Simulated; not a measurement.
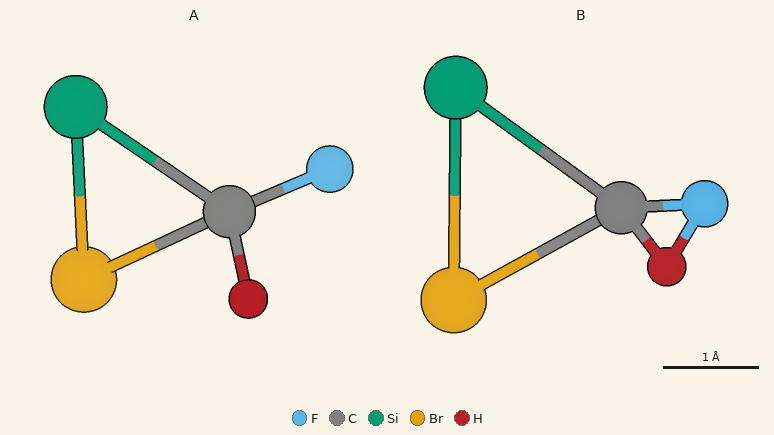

Two geometries of CHBrFSi (charge +1), drawn at one scale. One is the start of a relaxation, the other its converged end. The picture is a ball-and-stick view, seen at a tilt.

These are results of an electronic-structure code, RKS PBE-D4/def2-SVP, not measurements. (force threshold 0.03 eV/Å; at most 250 steps)

Question: Which geometry has the lower energy?

Answer: Structure A is the relaxed one. The largest move after the best rigid fit is that of the H atom, 0.86 Å. Largest moves by element: H 0.86 Å, F 0.83 Å, Br 0.33 Å, Si 0.24 Å, C 0.10 Å. Among the contacts that change: F–H 0.807 → 2.022 Å, C–F 0.899 → 1.306 Å, C–H 0.785 → 1.114 Å, C–Si 2.154 → 1.959 Å. Bonds break: F–H (0.81 → 2.02 Å). Among the angles between lasting bonds that change: F–C–H 56.8° → 113.1°, F–C–Br 149.9° → 111.5°, Si–C–H 163.5° → 126.4°. After 13 geometry steps the energy has fallen by 618.9 kcal/mol. Largest force component: 86 eV/Å at the start, 0.014 eV/Å at the end. The run took 23 s on 2 threads of Intel Xeon Platinum 8259CL @ 2.50GHz, with other jobs on the host.
